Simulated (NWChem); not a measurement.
# CH3Cu: single-point calculation

CH3Cu, computed with B3LYP/STO-3G, RKS (NWChem 7.3.0).

The run did not end well.

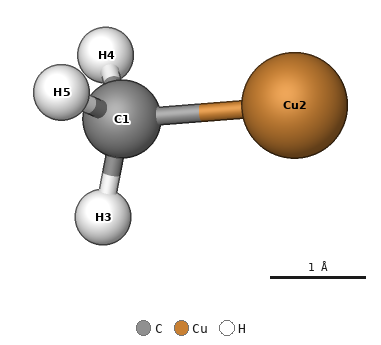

**Figure 1.** The structure (ball-and-stick view, seen at a tilt; atoms are numbered from 1 in the order of the input). Sticks mark near contacts.

The input
```
start ch3cu
memory stack 880 mb heap 220 mb global 1100 mb
charge 0

geometry units angstrom noautosym nocenter noautoz
   C        3.654770      -1.194260      -0.815760
   Cu       2.178090      -2.185890      -1.485680
   H        4.078270      -0.603220      -1.629740
   H        4.399570      -1.892360      -0.429700
   H        3.303270      -0.538520      -0.017260
end

basis "ao basis" spherical bse
   C library STO-3G
   Cu library STO-3G
   H library STO-3G
end

dft
   xc b3lyp
   mult 1
   grid fine
   convergence energy 1e-08
   iterations 100
   mulliken
   print low
end

task dft
```

Command:
```bash
nwchem ch3cu.nw > ch3cu.out
```

Output
```
Northwest Computational Chemistry Package (NWChem) 7.3.0
             --------------------------------------------------------

           Job information
           ---------------

    nwchem branch   = 7.3.0
    use scalapack   = T
    input           = ch3cu.nw
    prefix          = ch3cu.
    data base       = ./ch3cu.db
    status          = startup
    nproc           =        1

           Memory information
           ------------------

    heap     =     28835840 doubles =      220.0 Mbytes
    stack    =    115343357 doubles =      880.0 Mbytes
    global   =    144179200 doubles =     1100.0 Mbytes (distinct from heap & stack)
    total    =    288358397 doubles =     2200.0 Mbytes
    verify   = yes
    hardfail = no

           Directory information
           ---------------------

  0 permanent = .
  0 scratch   = .

                                NWChem Input Module
                                -------------------

 Scaling coordinates for geometry "geometry" by  1.889725989
 (inverse scale =  0.529177249)

                             Geometry "geometry" -> ""
                             -------------------------

 Output coordinates in angstroms (scale by  1.889725989 to convert to a.u.)

  No.       Tag          Charge          X              Y              Z
 ---- ---------------- ---------- -------------- -------------- --------------
    1 C                    6.0000     3.65477000    -1.19426000    -0.81576000
    2 Cu                  29.0000     2.17809000    -2.18589000    -1.48568000
    3 H                    1.0000     4.07827000    -0.60322000    -1.62974000
    4 H                    1.0000     4.39957000    -1.89236000    -0.42970000
    5 H                    1.0000     3.30327000    -0.53852000    -0.01726000

      Atomic Mass
      -----------

      C                 12.000000
      Cu                62.929800
      H                  1.007825

 Effective nuclear repulsion energy (a.u.)      76.6428811672

            Nuclear Dipole moment (a.u.)
            ----------------------------
        X                 Y               Z
 ---------------- ---------------- ----------------
   183.0659579245  -139.0658236708   -94.5920862898

            XYZ format geometry
            -------------------
     5
 geometry
 C                     3.65477000    -1.19426000    -0.81576000
 Cu                    2.17809000    -2.18589000    -1.48568000
 H                     4.07827000    -0.60322000    -1.62974000
 H                     4.39957000    -1.89236000    -0.42970000
 H                     3.30327000    -0.53852000    -0.01726000

 ==============================================================================
                                internuclear distances
 ------------------------------------------------------------------------------
       center one      |      center two      | atomic units |  angstroms
 ------------------------------------------------------------------------------
    2 Cu               |   1 C                |     3.59183  |     1.90071
    3 H                |   1 C                |     2.06252  |     1.09144
    4 H                |   1 C                |     2.06241  |     1.09138
    5 H                |   1 C                |     2.06244  |     1.09140
 ------------------------------------------------------------------------------
                         number of included internuclear distances:          4
 ==============================================================================

 ==============================================================================
                                 internuclear angles
 ------------------------------------------------------------------------------
        center 1       |       center 2       |       center 3       |  degrees
 ------------------------------------------------------------------------------
    2 Cu               |   1 C                |   3 H                |   108.73
    2 Cu               |   1 C                |   4 H                |   108.73
    2 Cu               |   1 C                |   5 H                |   108.73
    3 H                |   1 C                |   4 H                |   110.21
    3 H                |   1 C                |   5 H                |   110.20
    4 H                |   1 C                |   5 H                |   110.20
 ------------------------------------------------------------------------------
                            number of included internuclear angles:          6
 ==============================================================================

                      Basis "ao basis" -> "" (spherical)
                      -----
  [basis functions not shown]

 Summary of "ao basis" -> "" (spherical)
 ------------------------------------------------------------------------------
       Tag                 Description            Shells   Functions and Types
 ---------------- ------------------------------  ------  ---------------------
 C                           STO-3G                  3        5   2s1p
 Cu                          STO-3G                  8       18   4s3p1d
 H                           STO-3G                  1        1   1s

                                 NWChem DFT Module
                                 -----------------

  Caching 1-el integrals
   Time after variat. SCF:      0.1

     ---------------------------------------------
      Total Density - Mulliken Population Analysis
     ---------------------------------------------

    Atom       Charge   Shell Charges
 -----------   ------   -------------------------------------------------------
    1 C    6     6.83   1.99  1.49  3.35
    2 Cu  29    28.22   2.00  2.00  6.00  2.00  5.99  1.91  5.34  2.99
    3 H    1     0.99   0.99
    4 H    1     0.97   0.97
    5 H    1     0.99   0.99
   Time prior to 1st pass:      0.1

           Memory utilization after 1st SCF pass:
           Heap Space remaining (MW):        0.00                  54
          Stack Space remaining (MW):      115.34           115343060

   convergence    iter        energy       DeltaE   RMS-Dens  Diis-err    time
 ---------------- ----- ----------------- --------- --------- ---------  ------
 d= 0,ls=0.0,diis     1  -1653.1330370186 -1.73D+03  2.43D-01  2.84D+01     0.3
 d= 0,ls=0.0,diis     2  -1650.6914537147  2.44D+00  5.05D-01  1.74D+01     0.4
 d= 0,ls=0.0,diis     3  -1637.0397844733  1.37D+01  4.59D-01  4.06D+01     0.5
 d= 0,ls=0.0,diis     4  -1658.9566464299 -2.19D+01  2.49D-01  4.27D+00     0.7
 d= 0,ls=0.0,diis     5  -1652.9611031631  6.00D+00  6.25D-03  2.66D+01     0.8
 d= 0,ls=0.0,diis     6  -1653.0155435811 -5.44D-02  7.40D-02  2.66D+01     1.0
 d= 0,ls=0.0,diis     7  -1654.0434111537 -1.03D+00  1.13D-02  2.07D+01     1.1
 d= 0,ls=0.0,diis     8  -1654.2135706460 -1.70D-01  6.16D-02  1.97D+01     1.3
 d= 0,ls=0.0,diis     9  -1655.1488650881 -9.35D-01  1.46D-01  1.29D+01     1.4
 d= 0,ls=0.0,diis    10  -1660.2344541363 -5.09D+00  8.00D-02  3.26D+00     1.6
 d= 0,ls=0.0,diis    11  -1657.6873991300  2.55D+00  1.39D-01  1.39D+01     1.7
 d= 0,ls=0.5,diis    12  -1660.8076450629 -3.12D+00  4.34D-03  4.17D-01     1.9
  Resetting Diis
 d= 0,ls=0.5,diis    13  -1660.8224818652 -1.48D-02  1.89D-02  3.36D-01     2.0
 d= 0,ls=0.5,diis    14  -1660.8818677766 -5.94D-02  1.02D-02  3.85D-02     2.2
 d= 0,ls=0.5,diis    15  -1660.8919461879 -1.01D-02  3.64D-03  5.42D-03     2.4
 d= 0,ls=0.5,diis    16  -1660.8937813445 -1.84D-03  1.88D-03  1.14D-03     2.5
 d= 0,ls=0.5,diis    17  -1660.8944058330 -6.24D-04  1.71D-03  6.38D-04     2.7
 d= 0,ls=0.5,diis    18  -1660.8948876713 -4.82D-04  1.90D-03  5.08D-04     2.8
 d= 0,ls=0.5,diis    19  -1660.8953740887 -4.86D-04  1.62D-03  4.66D-04     3.0
 d= 0,ls=0.5,diis    20  -1660.8957846777 -4.11D-04  1.48D-03  4.46D-04     3.1
 d= 0,ls=0.5,diis    21  -1660.8961549791 -3.70D-04  1.16D-03  4.54D-04     3.3
 d= 0,ls=0.5,diis    22  -1660.8964393921 -2.84D-04  9.79D-04  5.33D-04     3.4
 d= 0,ls=0.5,diis    23  -1660.8966763175 -2.37D-04  8.38D-04  6.26D-04     3.6
 d= 0,ls=0.5,diis    24  -1660.8968780557 -2.02D-04  6.96D-04  7.11D-04     3.7
 d= 0,ls=0.5,diis    25  -1660.8970413934 -1.63D-04  6.25D-04  8.26D-04     3.9
 d= 0,ls=0.5,diis    26  -1660.8971881027 -1.47D-04  5.63D-04  9.04D-04     4.0
 d= 0,ls=0.5,diis    27  -1660.8973166210 -1.29D-04  3.07D-04  1.00D-03     4.2
 d= 0,ls=0.5,diis    28  -1660.8973535254 -3.69D-05  2.49D-04  1.27D-03     4.3
 d= 0,ls=0.5,diis    29  -1660.8973881538 -3.46D-05  1.14D-03  1.37D-03     4.5
 d= 0,ls=0.5,diis    30  -1660.8972226919  1.65D-04  1.05D-03  1.70D-03     4.6
 d= 0,ls=0.5,diis    31  -1660.8970637241  1.59D-04  1.17D-03  1.73D-03     4.8
 d= 0,ls=0.5,diis    32  -1660.8969704063  9.33D-05  2.04D-03  1.53D-03     4.9
 d= 0,ls=0.5,diis    33  -1660.8968407186  1.30D-04  1.30D-03  1.48D-03     5.1
 d= 0,ls=0.5,diis    34  -1660.8966998391  1.41D-04  2.61D-03  1.51D-03     5.2
 d= 0,ls=0.5,diis    35  -1660.8965706242  1.29D-04  3.42D-03  1.32D-03     5.4
 d= 0,ls=0.5,diis    36  -1660.8964289343  1.42D-04  3.10D-03  1.28D-03     5.6
 d= 0,ls=0.5,diis    37  -1660.8966188328 -1.90D-04  3.46D-03  5.29D-04     5.7
 d= 0,ls=0.5,diis    38  -1660.8967796200 -1.61D-04  1.89D-03  4.48D-04     5.9
 d= 0,ls=0.5,diis    39  -1660.8968663512 -8.67D-05  1.03D-03  5.26D-04     6.1
 d= 0,ls=0.5,diis    40  -1660.8967619591  1.04D-04  5.04D-04  9.26D-04     6.2
 d= 0,ls=0.5,diis    41  -1660.8967524540  9.51D-06  1.05D-03  8.13D-04     6.4
 d= 0,ls=0.5,diis    42  -1660.8968506226 -9.82D-05  1.78D-03  5.92D-04     6.5
 d= 0,ls=0.5,diis    43  -1660.8968853007 -3.47D-05  1.00D-03  4.87D-04     6.7
 d= 0,ls=0.5,diis    44  -1660.8971042915 -2.19D-04  1.19D-03  4.10D-04     6.9
 d= 0,ls=0.5,diis    45  -1660.8973440373 -2.40D-04  1.15D-03  3.85D-04     7.0
 d= 0,ls=0.5,diis    46  -1660.8975494553 -2.05D-04  1.06D-03  4.54D-04     7.2
 d= 0,ls=0.5,diis    47  -1660.8977373754 -1.88D-04  6.69D-04  5.12D-04     7.3
 d= 0,ls=0.5,diis    48  -1660.8976703600  6.70D-05  1.17D-03  1.04D-03     7.5
 d= 0,ls=0.5,diis    49  -1660.8977834618 -1.13D-04  9.38D-04  7.43D-04     7.6
 d= 0,ls=0.5,diis    50  -1660.8978748620 -9.14D-05  4.71D-04  7.36D-04     7.8
 d= 0,ls=0.5,diis    51  -1660.8979455727 -7.07D-05  6.50D-04  7.87D-04     7.9
 d= 0,ls=0.5,diis    52  -1660.8980191249 -7.36D-05  5.20D-04  9.00D-04     8.1
 d= 0,ls=0.5,diis    53  -1660.8981291266 -1.10D-04  4.23D-04  8.07D-04     8.3
 d= 0,ls=0.5,diis    54  -1660.8982183805 -8.93D-05  6.74D-04  8.13D-04     8.5
 d= 0,ls=0.5,diis    55  -1660.8983113433 -9.30D-05  7.52D-04  7.87D-04     8.6
 d= 0,ls=0.5,diis    56  -1660.8984111120 -9.98D-05  4.56D-04  7.79D-04     8.8
 d= 0,ls=0.5,diis    57  -1660.8984755469 -6.44D-05  1.04D-03  8.36D-04     8.9
 d= 0,ls=0.5,diis    58  -1660.8986284281 -1.53D-04  8.99D-04  6.70D-04     9.1
 d= 0,ls=0.5,diis    59  -1660.8987825422 -1.54D-04  8.29D-04  6.36D-04     9.3
 d= 0,ls=0.5,diis    60  -1660.8988434653 -6.09D-05  2.63D-03  7.70D-04     9.4
 d= 0,ls=0.5,diis    61  -1660.8989603170 -1.17D-04  1.79D-03  5.97D-04     9.6
 d= 0,ls=0.5,diis    62  -1660.8992213995 -2.61D-04  2.27D-03  4.38D-04     9.7
 d= 0,ls=0.5,diis    63  -1660.8994145420 -1.93D-04  1.80D-03  4.83D-04     9.9
 d= 0,ls=0.5,diis    64  -1660.8995571510 -1.43D-04  8.08D-04  5.45D-04    10.0
 d= 0,ls=0.5,diis    65  -1660.8996232340 -6.61D-05  1.73D-03  6.69D-04    10.2
 d= 0,ls=0.5,diis    66  -1660.8997987530 -1.76D-04  1.27D-03  5.22D-04    10.3
 d= 0,ls=0.5,diis    67  -1660.8999646331 -1.66D-04  1.01D-03  5.18D-04    10.5
 d= 0,ls=0.5,diis    68  -1660.9002044932 -2.40D-04  2.55D-03  5.00D-04    10.6
 d= 0,ls=0.5,diis    69  -1660.9007626739 -5.58D-04  2.08D-03  3.98D-04    10.8
 d= 0,ls=0.5,diis    70  -1660.9012165962 -4.54D-04  2.77D-03  3.78D-04    10.9
 d= 0,ls=0.5,diis    71  -1660.9018241603 -6.08D-04  2.35D-03  4.23D-04    11.1
 d= 0,ls=0.5,diis    72  -1660.9023065465 -4.82D-04  2.16D-03  3.67D-04    11.2
 d= 0,ls=0.5,diis    73  -1660.9027624355 -4.56D-04  4.16D-03  3.40D-04    11.4
 d= 0,ls=0.5,diis    74  -1660.9032917818 -5.29D-04  2.64D-03  5.10D-04    11.5
 d= 0,ls=0.5,diis    75  -1660.9037595123 -4.68D-04  2.66D-03  4.74D-04    11.7
 d= 0,ls=0.5,diis    76  -1660.9041741541 -4.15D-04  2.40D-03  5.71D-04    11.9
 d= 0,ls=0.5,diis    77  -1660.9044367350 -2.63D-04  2.36D-03  4.53D-04    12.0
 d= 0,ls=0.5,diis    78  -1660.9046609354 -2.24D-04  3.33D-03  3.77D-04    12.2
 d= 0,ls=0.5,diis    79  -1660.9050013992 -3.40D-04  3.23D-03  4.97D-04    12.3
 d= 0,ls=0.5,diis    80  -1660.9052288418 -2.27D-04  3.66D-03  3.83D-04    12.4
 d= 0,ls=0.5,diis    81  -1660.9054438655 -2.15D-04  3.06D-03  3.44D-04    12.6
 d= 0,ls=0.5,diis    82  -1660.9056214607 -1.78D-04  4.70D-03  2.69D-04    12.7
 d= 0,ls=0.5,diis    83  -1660.9057915948 -1.70D-04  3.16D-03  2.12D-04    12.9
 d= 0,ls=0.5,diis    84  -1660.9059199295 -1.28D-04  2.85D-03  1.46D-04    13.1
 d= 0,ls=0.5,diis    85  -1660.9060291353 -1.09D-04  3.63D-03  1.29D-04    13.2
 d= 0,ls=0.5,diis    86  -1660.9061288622 -9.97D-05  3.05D-03  1.17D-04    13.4
 d= 0,ls=0.5,diis    87  -1660.9062149225 -8.61D-05  3.95D-03  9.00D-05    13.5
 d= 0,ls=0.5,diis    88  -1660.9063061221 -9.12D-05  3.04D-03  9.69D-05    13.7
 d= 0,ls=0.5,diis    89  -1660.9063813820 -7.53D-05  1.73D-03  8.11D-05    13.8
 d= 0,ls=0.5,diis    90  -1660.9064351423 -5.38D-05  8.63D-04  5.92D-05    14.0
 d= 0,ls=0.5,diis    91  -1660.9064789027 -4.38D-05  1.05D-03  4.96D-05    14.1
 d= 0,ls=0.5,diis    92  -1660.9065182545 -3.94D-05  6.20D-04  4.05D-05    14.3
 d= 0,ls=0.5,diis    93  -1660.9065538354 -3.56D-05  9.77D-04  3.38D-05    14.5
 d= 0,ls=0.5,diis    94  -1660.9065936734 -3.98D-05  1.46D-03  3.00D-05    14.7
 d= 0,ls=0.5,diis    95  -1660.9066474017 -5.37D-05  8.47D-04  3.88D-05    14.8
 d= 0,ls=0.5,diis    96  -1660.9066885669 -4.12D-05  8.68D-04  3.53D-05    15.0
 d= 0,ls=0.5,diis    97  -1660.9067262966 -3.77D-05  6.60D-04  2.78D-05    15.1
 d= 0,ls=0.5,diis    98  -1660.9067599862 -3.37D-05  7.19D-04  2.69D-05    15.3
 d= 0,ls=0.5,diis    99  -1660.9067823977 -2.24D-05  5.09D-04  2.18D-05    15.5
 d= 0,ls=0.5,diis   100  -1660.9068072619 -2.49D-05  6.59D-04  1.86D-05    15.6

      Calculation failed to converge
      ------------------------------

         Total DFT energy =    -1660.906835931668
      One electron energy =    -2457.831062580389
           Coulomb energy =      793.664977655609
    Exchange-Corr. energy =      -73.383632174103
 Nuclear repulsion energy =       76.642881167215

 Numeric. integr. density =       38.000000252753

     Total iterative time =     15.7s

     ---------------------------------------------
      Total Density - Mulliken Population Analysis
     ---------------------------------------------

    Atom       Charge   Shell Charges
 -----------   ------   -------------------------------------------------------
    1 C    6     6.44   1.99  1.24  3.21
    2 Cu  29    28.83   2.00  2.00  6.00  2.00  5.95  1.85  1.33  7.70
    3 H    1     0.91   0.91
    4 H    1     0.91   0.91
    5 H    1     0.91   0.91

     -------------------------------------------
      Total Density - Lowdin Population Analysis
     -------------------------------------------

    Atom       Charge   Shell Charges
 -----------   ------   -------------------------------------------------------
    1 C    6     6.30   1.98  1.03  3.28
    2 Cu  29    28.91   2.00  2.00  6.00  2.00  5.92  1.83  1.46  7.70
    3 H    1     0.93   0.93
    4 H    1     0.93   0.93
    5 H    1     0.93   0.93
 ------------------------------------------------------------------------
 dft energy failed                                                                                  0
 ------------------------------------------------------------------------
 ------------------------------------------------------------------------
  current input line :
    29: task dft
 ------------------------------------------------------------------------
 ------------------------------------------------------------------------
 This type of error is most commonly associated with calculations not reaching convergence criteria
 ------------------------------------------------------------------------

0:dft energy failed:Received an Error in Communication
  Errorcode: -1
```

What the run reported

```json
{"quantity": "outcome", "value": "not converged"}
{"quantity": "hardware", "value": "1 thread of Intel Xeon (Granite Rapids), 16 GiB of memory available, shared host"}
{"quantity": "wall time", "value": "17 s"}
{"quantity": "peak memory", "value": "0.11 GiB"}
```

Diagnosis

The run did not converge. Its last values are not results. Notes on the run: dft energy failed.
